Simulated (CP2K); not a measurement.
**Inner-shell spectrum of acetylpyrazine**

Wanted: line positions and strengths at the C K edge of acetylpyrazine.

Program: CP2K 2026.2. Level of theory: linear-response TDDFT with core-valence separation, all-electron GAPW. Results are calculated unless marked as measured.

## 1. Set-up

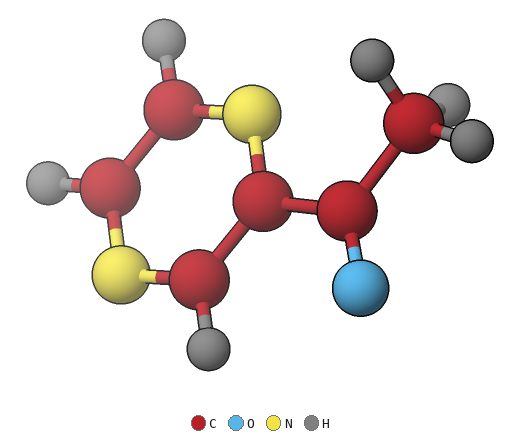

Start, viewed tilted; carbon red, oxygen blue, nitrogen yellow, hydrogen grey.

Bond lengths: C1–C2 1.505 Å, C2–O3 1.229 Å, C2–C4 1.482 Å, C4–C5 1.388 Å, C5–N6 1.358 Å, N6–C7 1.353 Å, C7–C8 1.386 Å, C4–N9 1.360 Å, C8–N9 1.354 Å, C1–H10 1.093 Å, C1–H11 1.093 Å, C1–H12 1.094 Å, C5–H13 1.085 Å, C7–H14 1.084 Å. Angles: C1–C2–O3 122.1°, C1–C2–C4 117.5°, O3–C2–C4 120.5°, C2–C1–H10 110.2°, C2–C1–H11 110.2°, C2–C1–H12 109.2°, H10–C1–H11 110.7°, H10–C1–H12 108.3°, H11–C1–H12 108.3°, C2–C4–C5 120.0°, C2–C4–N9 117.8°, C5–C4–N9 122.3°, C4–C5–N6 122.3°, C4–C5–H13 121.9°.

## 2. Relaxing the start structure

The start structure is a rough guess, built from the bonding pattern.

File run.inp:

```
&GLOBAL
  PROJECT mol
  RUN_TYPE GEO_OPT
  PRINT_LEVEL LOW
  PREFERRED_DIAG_LIBRARY SCALAPACK
&END GLOBAL
&MOTION
  &GEO_OPT
    OPTIMIZER BFGS
    MAX_ITER 60
    MAX_FORCE 6.0E-4
    MAX_DR 6.0E-3
    RMS_DR 3.0E-3
  &END GEO_OPT
&END MOTION
&FORCE_EVAL
  &DFT
    BASIS_SET_FILE_NAME BASIS_MOLOPT_UZH
    POTENTIAL_FILE_NAME POTENTIAL_UZH
    CHARGE 0
    &MGRID
      CUTOFF 320
      REL_CUTOFF 40
    &END MGRID
    &SCF
      EPS_SCF 1.0E-6
      MAX_SCF 60
    &END SCF
    &XC
      &XC_FUNCTIONAL PBE
      &END XC_FUNCTIONAL
    &END XC
  &END DFT
  &SUBSYS
    &CELL
      ABC 14 14 14
      PERIODIC XYZ
    &END CELL
    &TOPOLOGY
      &CENTER_COORDINATES
      &END CENTER_COORDINATES
    &END TOPOLOGY
    &COORD
      C    -2.209200    1.080900   -0.438500
      C    -1.535400   -0.265000   -0.462200
      O    -2.133900   -1.289100   -0.785000
      C    -0.105000   -0.320000   -0.078400
      C     0.567500   -1.534100   -0.082000
      N     1.877600   -1.639200    0.261100
      C     2.480300   -0.478600    0.606100
      C     1.808300    0.733800    0.609700
      N     0.502700    0.845900    0.268900
      H    -2.190300    1.494200    0.573400
      H    -1.719800    1.760000   -1.141700
      H    -3.254000    0.966600   -0.742900
      H     0.076300   -2.460900   -0.360300
      H     3.526600   -0.549300    0.882200
      H     2.308400    1.654700    0.889500
    &END COORD
    &KIND C
      BASIS_SET TZV2P-MOLOPT-PBE-GTH-q4
      POTENTIAL GTH-PBE-q4
    &END KIND
    &KIND O
      BASIS_SET TZV2P-MOLOPT-PBE-GTH-q6
      POTENTIAL GTH-PBE-q6
    &END KIND
    &KIND N
      BASIS_SET TZV2P-MOLOPT-PBE-GTH-q5
      POTENTIAL GTH-PBE-q5
    &END KIND
    &KIND H
      BASIS_SET TZV2P-MOLOPT-PBE-GTH-q1
      POTENTIAL GTH-PBE-q1
    &END KIND
  &END SUBSYS
&END FORCE_EVAL
```

The run is started by

```console
OMP_NUM_THREADS=2 cp2k.psmp -i run.inp -o run.out
```

Numbers of over 12 decimals in the logs are rounded to 6 here.

Output:

```text
 [... set-up and first SCF ...]
    20 DIIS/Diag.  0.12E-05    2.8     0.00000063       -73.5797437945 -3.98E-13
  *** SCF run converged in    20 steps ***
  Electronic density on regular grids:        -45.9999999956        0.0000000044
  Core density on regular grids:               45.9999999971       -0.0000000029
  Total charge density on r-space grids:        0.0000000015
  Total charge density g-space grids:           0.0000000015
  Overlap energy of the core charge distribution:               3.04727e-06
[...]
Total charge density on r-space grids:        0.0000000183
  Total charge density g-space grids:           0.0000000183
  Overlap energy of the core charge distribution:               2.67627e-06
  Self energy of the core charge distribution:               -179.664810
  Core Hamiltonian energy:                                     54.276357
  Hartree energy:                                              72.873428
  Exchange-correlation energy:                                -21.067378
  Total energy:                                               -73.582399
 ENERGY| Total FORCE_EVAL ( QS ) energy [hartree]            -73.582399
```

Wall time 10 min (2 threads of Intel Xeon 6975P-C (Granite Rapids), shared host); peak memory 1.6 GiB.

The optimisation converged. Bond lengths (Å): C1–C2 1.506, C2–O3 1.230, C2–C4 1.508, C4–C5 1.405, C4–N9 1.346, C5–N6 1.341, N6–C7 1.344, C7–C8 1.400, C8–N9 1.341, C–H 1.091 to 1.099.

## 3. C K edge, PBEh(45%), aug-cc-pVDZ

One atom of each bonding pattern is excited: C1 (bonded to C and 3 H), C2 (bonded to 2 C and O), C4 (bonded to 2 C and N), C5 (bonded to C, N and H), C7 (bonded to C, N and H) and C8 (bonded to C, N and H).

File run.inp:

```
&GLOBAL
  PROJECT mol
  RUN_TYPE ENERGY
  PRINT_LEVEL LOW
  PREFERRED_DIAG_LIBRARY SCALAPACK
&END GLOBAL
&FORCE_EVAL
  &DFT
    BASIS_SET_FILE_NAME EMSL_BASIS_SETS
    POTENTIAL_FILE_NAME POTENTIAL
    AUTO_BASIS RI_XAS MEDIUM
    CHARGE 0
    &MGRID
      CUTOFF 300
      REL_CUTOFF 50
      NGRIDS 5
    &END MGRID
    &QS
      METHOD GAPW
    &END QS
    &POISSON
      PERIODIC NONE
      PSOLVER WAVELET
    &END POISSON
    &SCF
      SCF_GUESS ATOMIC
      EPS_SCF 1.0E-07
      MAX_SCF 60
    &END SCF
    &XC
      &XC_FUNCTIONAL
        &HYB_GGA_XC_PBEH
          _BETA 0.45
        &END HYB_GGA_XC_PBEH
      &END XC_FUNCTIONAL
      &HF
        FRACTION 0.45
        &MEMORY
          MAX_MEMORY 4800
        &END MEMORY
      &END HF
    &END XC
    &XAS_TDP
      &DONOR_STATES
        DEFINE_EXCITED BY_INDEX
        ATOM_LIST 1 2 4 5 7 8
        STATE_TYPES 1s 1s 1s 1s 1s 1s
        N_SEARCH 9
        LOCALIZE
      &END DONOR_STATES
      TAMM_DANCOFF T
      N_EXCITED 30
      GRID C 150 200
      &KERNEL
        RI_REGION 3
        &XC_FUNCTIONAL
          &HYB_GGA_XC_PBEH
            _BETA 0.45
          &END HYB_GGA_XC_PBEH
        &END XC_FUNCTIONAL
        &EXACT_EXCHANGE
          FRACTION 0.45
        &END EXACT_EXCHANGE
      &END KERNEL
    &END XAS_TDP
    &LOCALIZE
    &END LOCALIZE
  &END DFT
  &SUBSYS
    &CELL
      ABC 15 15 15
      PERIODIC NONE
    &END CELL
    &TOPOLOGY
      &CENTER_COORDINATES
      &END CENTER_COORDINATES
    &END TOPOLOGY
    &COORD
      C    -2.231975    1.084041   -0.442042
      C    -1.554112   -0.260508   -0.469493
      O    -2.134477   -1.287755   -0.817911
      C    -0.103356   -0.323816   -0.061759
      C     0.590203   -1.545192   -0.093919
      N     1.888175   -1.639783    0.231285
      C     2.486045   -0.491824    0.593072
      C     1.796807    0.725526    0.640031
      N     0.499765    0.819548    0.314492
      H    -2.170053    1.527039    0.561736
      H    -1.708947    1.783436   -1.109719
      H    -3.274961    0.967645   -0.750282
      H     0.070561   -2.456491   -0.392430
      H     3.545572   -0.547798    0.852984
      H     2.300754    1.645930    0.943955
    &END COORD
    &KIND C
      BASIS_SET aug-cc-pVDZ
      POTENTIAL ALL
    &END KIND
    &KIND O
      BASIS_SET aug-cc-pVDZ
      POTENTIAL ALL
    &END KIND
    &KIND N
      BASIS_SET aug-cc-pVDZ
      POTENTIAL ALL
    &END KIND
    &KIND H
      BASIS_SET aug-cc-pVDZ
      POTENTIAL ALL
    &END KIND
  &END SUBSYS
&END FORCE_EVAL
```

Output:

```text
[banner, memory and clock lines left out]
 [... set-up lines ...]
 [... banner ...]
 TOTAL NUMBERS AND MAXIMUM NUMBERS
  Total number of            - Atomic kinds:                                   4
                             - Atoms:                                         15
                             - Shell sets:                                   102
                             - Shells:                                       111
                             - Primitive Cartesian functions:                195
                             - Cartesian basis functions:                    279
                             - Spherical basis functions:                    261
  Maximum angular momentum of the orbital basis functions:                     2
 SCF PARAMETERS         Density guess:                                    ATOMIC
                        max_scf:                                              60
                        max_scf_history:                                       0
                        max_diis:                                              4
                        eps_scf:                                        1.00E-07
                        eps_scf_history:                                0.00E+00
                        eps_diis:                                       1.00E-01
                        eps_eigval:                                     1.00E-05
                        level_shift [a.u.]:                             0.000000
                        Mixing method:                           DIRECT_P_MIXING
                        No outer SCF
 Extrapolation method: initial_guess
 Number of electrons:                                                         64
 Number of occupied orbitals:                                                 32
 Number of molecular orbitals:                                                32
 Number of orbital functions:                                                261
 Number of independent orbital functions:                                    261
 SCF WAVEFUNCTION OPTIMIZATION
  Step     Update method      Time    Convergence         Total energy    Change
     1 P_Mix/Diag. 0.40E+00   33.5     1.64048607      -419.2115311932 -4.19E+02
     2 P_Mix/Diag. 0.40E+00    6.5     0.82801212      -417.8281814858  1.38E+00
     3 P_Mix/Diag. 0.40E+00    6.7     0.39326102      -417.2002599166  6.28E-01
     4 P_Mix/Diag. 0.40E+00    7.7     0.17994980      -416.8997589704  3.01E-01
     5 P_Mix/Diag. 0.40E+00    6.5     0.10520035      -416.7478397671  1.52E-01
     6 P_Mix/Diag. 0.40E+00    7.3     0.06748727      -416.6672472349  8.06E-02
     7 DIIS/Diag.  0.27E-02    7.6     0.07568518      -416.6228347223  4.44E-02
     8 DIIS/Diag.  0.10E-02    7.8     0.00032490      -416.5621946793  6.06E-02
     9 DIIS/Diag.  0.13E-02    6.6     0.00134135      -416.5621937937  8.86E-07
    10 DIIS/Diag.  0.18E-02    7.4     0.00216613      -416.5621939342 -1.40E-07
    11 DIIS/Diag.  0.19E-03    6.1     0.00029887      -416.5621977463 -3.81E-06
    12 DIIS/Diag.  0.65E-04    6.2     0.00004339      -416.5621977734 -2.70E-08
    13 DIIS/Diag.  0.34E-04    6.7     0.00002003      -416.5621977751 -1.75E-09
    14 DIIS/Diag.  0.43E-05    6.5     0.00000243      -416.5621977756 -4.71E-10
    15 DIIS/Diag.  0.23E-05    7.6     0.00000317      -416.5621977756 -3.27E-11
    16 DIIS/Diag.  0.36E-06    7.7     0.00000053      -416.5621977756 -1.38E-11
    17 DIIS/Diag.  0.41E-06    7.5     0.00000035      -416.5621977756 -5.68E-13
    18 DIIS/Diag.  0.25E-06    7.5     0.00000030      -416.5621977756 -1.71E-13
    19 DIIS/Diag.  0.15E-06    6.5     0.00000013      -416.5621977756  2.27E-13
    20 DIIS/Diag.  0.40E-07    7.0     0.00000002      -416.5621977756 -5.68E-14
  *** SCF run converged in    20 steps ***
  Electronic density on regular grids:        -47.2415935241       16.7584064759
  Core density on regular grids:               64.0000000000       -0.0000000000
  Hard and soft densities (Lebedev):         -327.3304822940     -310.5720752490
  Total Rho_soft + Rho1_hard - Rho1_soft      -64.0000005691
  Total charge density (r-space):              -0.0000005691
  Total Rho_soft + Rho0_soft (g-space):        -0.0000006653
  Overlap energy of the core charge distribution:               9.55455e-06
  Self energy of the core charge distribution:               -351.648597
  Core Hamiltonian energy:                                    -62.662632
  Hartree energy:                                             129.056987
  Exchange-correlation energy:                                -12.913065
  Hartree-Fock Exchange energy:                               -24.562844
  GAPW| Exc from hard and soft atomic rho1:                   -19.187153
  GAPW| local Eh = 1 center integrals:                        -74.644904
  Total energy:                                              -416.562198
  !===========================================================================!
  !                              XAS TDP                                      !
  !    Starting TDDFPT driven X-rays absorption spectroscopy calculations     !
  !===========================================================================!
  # Create and initialize the XAS_TDP environment
 LOCALIZE| The spread relative to a set of orbitals is computed
[...]
# Diagonalize localized MOs wrt the KS matrix in the subspace of each excited
    atom for better donor state identification.
  # Assign the relevant subset of the    9  lowest energy MOs to excited atoms
                    Associated    Associated        Distance to   MO spread (Ang^2)
  Spin  MO index    atom index     atom kind    MO center (Ang)   -w_i ln(|z_ij|^2)
     1         4             2             C          9.128E-05           2.755E-02
     1         5             7             C          6.373E-05           2.757E-02
     1         6             4             C          6.337E-05           2.757E-02
     1         7             8             C          7.269E-05           2.757E-02
     1         8             5             C          7.001E-05           2.757E-02
     1         9             1             C          1.593E-05           2.757E-02
  # Integrating the xc kernel on the atomic grids ...
      Excited atom, natoms in RI_REGION:
                 1                    8
                 2                   10
                 4                   12
                 5                    9
                 7                    8
                 8                    8
  # Computing the RI 3-center Coulomb integrals ...
  # Computing the RI 3-center Exchange integrals for batch    1(/   3) of 2 atoms of kind: C
  # Start of calculations for donor state of type 1s for atom   5 of kind C
    The following localized MO(s) have been associated with the donor state(s)
    based on the overlap with the components of a minimal STO basis:
                                             Spin   MO index     overlap(sum)
                                                1          8          0.98622
    The next best overlap for spin 1 is 0.00000 for MO with index    1
    Mulliken population analysis retricted to the associated MO(s) yields:
                                                  Spin  MO index     charge
                                                     1         8      0.985
    Calculations done:
    First singlet XAS excitation energy (eV):                281.295899
  # Start of calculations for donor state of type 1s for atom   8 of kind C
    The following localized MO(s) have been associated with the donor state(s)
    based on the overlap with the components of a minimal STO basis:
                                             Spin   MO index     overlap(sum)
                                                1          7          0.99191
    The next best overlap for spin 1 is 0.00000 for MO with index    1
    Mulliken population analysis retricted to the associated MO(s) yields:
                                                  Spin  MO index     charge
                                                     1         7      0.992
    Calculations done:
    First singlet XAS excitation energy (eV):                281.652456
  # Computing the RI 3-center Exchange integrals for batch    2(/   3) of 2 atoms of kind: C
  # Start of calculations for donor state of type 1s for atom   4 of kind C
    The following localized MO(s) have been associated with the donor state(s)
    based on the overlap with the components of a minimal STO basis:
                                             Spin   MO index     overlap(sum)
                                                1          6          0.98867
    The next best overlap for spin 1 is 0.00000 for MO with index    1
    Mulliken population analysis retricted to the associated MO(s) yields:
                                                  Spin  MO index     charge
                                                     1         6      0.988
    Calculations done:
    First singlet XAS excitation energy (eV):                281.403128
  # Start of calculations for donor state of type 1s for atom   7 of kind C
    The following localized MO(s) have been associated with the donor state(s)
    based on the overlap with the components of a minimal STO basis:
                                             Spin   MO index     overlap(sum)
                                                1          5          0.99103
    The next best overlap for spin 1 is 0.00000 for MO with index    1
    Mulliken population analysis retricted to the associated MO(s) yields:
                                                  Spin  MO index     charge
                                                     1         5      0.991
    Calculations done:
    First singlet XAS excitation energy (eV):                281.350241
  # Computing the RI 3-center Exchange integrals for batch    3(/   3) of 2 atoms of kind: C
  # Start of calculations for donor state of type 1s for atom   1 of kind C
    The following localized MO(s) have been associated with the donor state(s)
    based on the overlap with the components of a minimal STO basis:
                                             Spin   MO index     overlap(sum)
                                                1          9          0.98939
    The next best overlap for spin 1 is 0.00000 for MO with index    1
    Mulliken population analysis retricted to the associated MO(s) yields:
                                                  Spin  MO index     charge
                                                     1         9      0.989
    Calculations done:
    First singlet XAS excitation energy (eV):                281.790051
  # Start of calculations for donor state of type 1s for atom   2 of kind C
    The following localized MO(s) have been associated with the donor state(s)
    based on the overlap with the components of a minimal STO basis:
                                             Spin   MO index     overlap(sum)
                                                1          4          0.99149
    The next best overlap for spin 1 is 0.00000 for MO with index    1
    Mulliken population analysis retricted to the associated MO(s) yields:
                                                  Spin  MO index     charge
                                                     1         4      0.991
    Calculations done:
    First singlet XAS excitation energy (eV):                281.683800
  !===========================================================================!
  !     End of TDDFPT driven X-rays absorption spectroscopy calculations      !
  !===========================================================================!
 ENERGY| Total FORCE_EVAL ( QS ) energy [hartree]           -416.562198
```

Elapsed: 3.6 min, on 2 threads; peak memory 3.9 GiB.

261 basis functions. The leading line of an atom is its first one with 35 % of the strongest within 2.5 eV of its lowest line over the strength cut. The first lines with a strength over 0.0015, states within 0.01 eV together:

| atom | energy (eV) | states | strength, one atom |
| --- | --- | --- | --- |
| C1 (bonded to C and 3 H) | 284.05 | 1 | 0.0045 |
|  | 284.50 | 1 | 0.0143 |
|  | 284.88 | 1 | 0.0203 |
|  | 285.16 | 1 | 0.0070 |
|  | 285.38 | 1 | 0.0026 |
|  | 285.92 | 1 | 0.0045 |
|  | 286.21 | 1 | 0.0020 |
| C2 (bonded to 2 C and O) | 281.68 | 1 | 0.0622 |
|  | 285.58 | 1 | 0.0037 |
|  | 286.55 | 1 | 0.0089 |
|  | 288.27 | 1 | 0.0019 |
|  | 288.84 | 1 | 0.0043 |
|  | 289.33 | 1 | 0.0018 |
|  | 289.81 | 1 | 0.0072 |
| C4 (bonded to 2 C and N) | 281.40 | 1 | 0.0399 |
|  | 285.17 | 1 | 0.0178 |
|  | 287.48 | 1 | 0.0015 |
|  | 287.81 | 1 | 0.0034 |
|  | 287.98 | 1 | 0.0039 |
|  | 288.16 | 1 | 0.0025 |
|  | 288.42 | 1 | 0.0016 |
| C5 (bonded to C, N and H) | 281.30 | 1 | 0.0566 |
|  | 286.00 | 1 | 0.0067 |
|  | 286.68 | 1 | 0.0073 |
|  | 287.15 | 1 | 0.0023 |
|  | 287.31 | 1 | 0.0029 |
|  | 288.54 | 1 | 0.0084 |
|  | 288.64 | 1 | 0.0110 |
| C7 (bonded to C, N and H) | 281.35 | 1 | 0.0520 |
|  | 283.44 | 1 | 0.0022 |
|  | 285.58 | 1 | 0.0132 |
|  | 286.22 | 1 | 0.0073 |
|  | 286.69 | 1 | 0.0036 |
|  | 287.16 | 1 | 0.0023 |
|  | 287.71 | 1 | 0.0015 |
| C8 (bonded to C, N and H) | 281.65 | 1 | 0.0514 |
|  | 282.94 | 1 | 0.0031 |
|  | 285.48 | 1 | 0.0131 |
|  | 286.23 | 1 | 0.0058 |
|  | 286.61 | 1 | 0.0033 |
|  | 287.67 | 1 | 0.0021 |
|  | 288.15 | 1 | 0.0054 |

On this uncorrected scale the thresholds (GW2X ionisation energy less its shift, from the run below) lie at C1 286.1, C2 288.9, C4 287.8, C5 287.7, C7 287.8 and C8 287.7 eV; lines above them are discretised continuum.

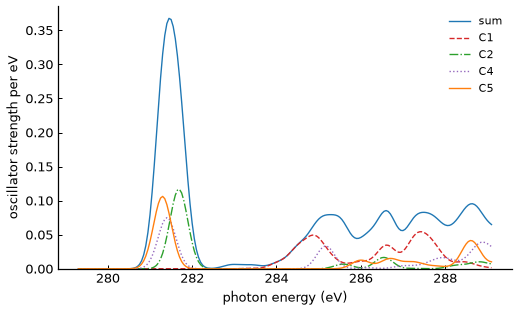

The C K spectrum of all atoms, Gaussian full width 0.5 eV.

(Part 1 of 2 ends here.)

[Banner, clock and machine lines of the logs are left out without a mark of their own.]

[Logs are printed without paths, hosts, clocks, repeated set-up lines and the standing remarks that a program may print on its own settings, such as how far it seeks lower states.]

[Hosts, paths, dates, database ids (printed as entryN), source tags and the programs' standing remarks are cut or masked in the printed files.]
